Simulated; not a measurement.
## Relative energies of C2H6SSi isomers

3 of its isomers, all singlets with charge 0: A = `C=CS[SiH3]`; B = `CC1[SiH2]S1`; C = `C=C([SiH3])S`.

Shapes, held fixed at every level: PBE0-D4/def2-TZVP. Flexible molecules stand in one conformer, not always the lowest. Programs: an electronic-structure code.

A:

```xyz
10

C    -0.1956    2.1948    0.2814
C    -0.2263    0.8802    0.4522
S    -1.0589   -0.2106   -0.6516
Si    0.2213   -1.9105   -0.4894
H    -0.6346    2.6713   -0.5875
H     0.2681    2.8314    1.0256
H     0.2180    0.4217    1.3312
H    -0.4800   -3.0123   -1.1911
H     0.4228   -2.2452    0.9451
H     1.5482   -1.6720   -1.1128
```

B:

```xyz
10

C    -0.8314    0.8103   -0.7414
C    -0.4318   -0.3897    0.0764
Si    1.2224   -0.5640    0.8743
S     0.6324   -1.6590   -0.8007
H     0.0359    1.2799   -1.2096
H    -1.3201    1.5537   -0.1044
H    -1.5307    0.5346   -1.5355
H    -1.2629   -0.8827    0.5768
H     1.3617   -1.2602    2.1729
H     2.2075    0.5259    0.6939
```

C:

```xyz
10

C    -0.6481    1.2612    0.0877
C     0.1373    0.2485   -0.2833
Si    0.0802   -1.3781    0.6473
S     1.2684    0.2964   -1.6199
H    -1.3252    1.1560    0.9279
H    -0.6481    2.2206   -0.4228
H     1.4167   -1.6951    1.2135
H    -0.3138   -2.4811   -0.2667
H    -0.9163   -1.2389    1.7382
H     1.0317    1.5595   -2.0188
```

Electronic energies in kJ/mol, without zero-point or thermal terms.

| level | kind | B − A | C − A |
| --- | --- | --- | --- |
| PBE-D4/def2-TZVPP | GGA | -33.2 | +52.3 |
| r2SCAN-D4/def2-TZVPP | meta-GGA | -32.7 | +53.5 |
| B3LYP-D4/def2-TZVPP | global hybrid | -15.6 | +51.5 |
| BHLYP-D4/def2-TZVPP | global hybrid | -17.9 | +53.3 |
| r2SCAN0-D4/def2-TZVPP | global hybrid | -37.0 | +54.9 |
| MP2/def2-SVP | perturbation theory | -33.7 | +47.1 |
| CCSD/def2-TZVPP | coupled cluster or CI | -23.4 | +51.0 |
| CCSD(T)/CBS estimate | coupled cluster or CI | -27.5 | +52.3 |

The highest level, CCSD(T)/CBS estimate, puts B lowest of these. All levels agree on that. The B − A difference spans -37.0 to -15.6 kJ/mol over the levels. The CBS estimate extrapolates MP2 from def2-TZVPP and def2-QZVPP and adds CCSD(T) − MP2 in the triple-zeta set, cores frozen.

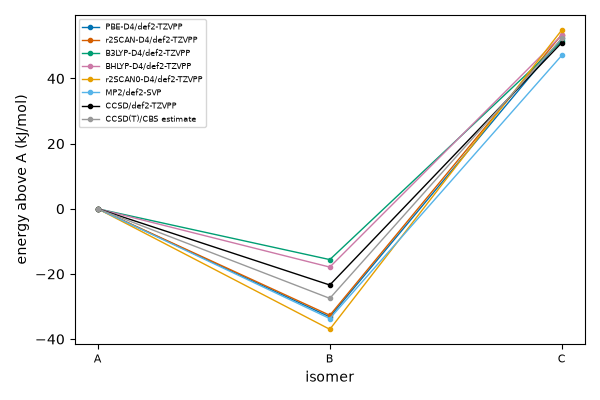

Relative energies of the isomers.

Cost: 24 of the runs behind this (inputs of 10 atoms) took 3.5 s to 3.6 min of wall time each (median 6.8 s), on 2 threads of Arm Neoverse V1 or Arm Neoverse V2 (where recorded). Of these: PBE-D4/def2-TZVPP single point (3 runs), 3.5 to 3.9 s each; CCSD(T)/def2-SVP single point (3 runs), 3.6 to 4.2 s each; B3LYP-D4/def2-TZVPP single point (3 runs), 6.5 to 7 s each; r2SCAN-D4/def2-TZVPP single point (3 runs), 6.5 to 7.5 s each; CCSD(T)/def2-TZVPP single point (3 runs), 81 s to 1.9 min each; PBE0-D4/def2-TZVP vibrational analysis (3 runs), 2.9 to 3.6 min each. The times give a sense of scale, and aren't a controlled comparison. Some hosts were shared, so the times are rough. The program was a development build.
